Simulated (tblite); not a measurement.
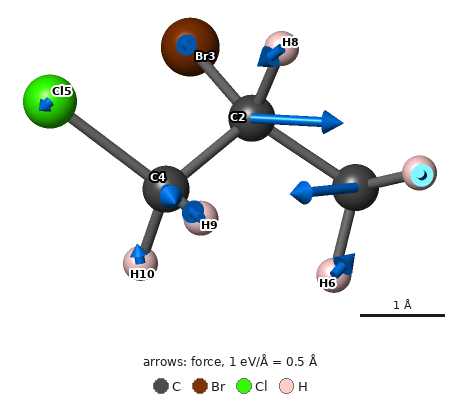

Starting geometry of C3H5BrCl (multiplicity 2) with the computed forces as blue arrows. Style: ball-and-stick. Shown at a tilt.

These are results of GFN2-xTB geometry optimisation, gas phase in tblite 0.8.0, not measurements. 

Question: Is this structure relaxed? If not, where do the atoms go?

Answer: It isn't relaxed: the largest force vector, on a C atom, is 2.29 eV/Å. The final displacements follow the starting forces only in part (cosine between the two patterns 0.34). The energy falls by 25.3 kcal/mol in 93 geometry steps. A C atom moves most after the best rigid fit: 0.85 Å. By element the largest moves are C 0.85 Å, Br 0.80 Å, H 0.79 Å, Cl 0.65 Å. Near-neighbour distances that change, for instance: Br–C 1.926 → 3.565 Å, Br–C 2.856 → 3.727 Å, Br–C 2.878 → 3.699 Å, Br–Cl 3.196 → 2.983 Å. Bonds break, among them: Br–C (1.93 → 3.56 Å). Bond angles that change, for instance: C–C–H 105.7° → 121.1°, C–C–C 110.3° → 123.3°, C–C–H 109.8° → 121.7°. The run took 0.91 s on 1 thread of Intel(R) Xeon(R) Platinum 8259CL CPU @ 2.50GHz, with other jobs on the host.
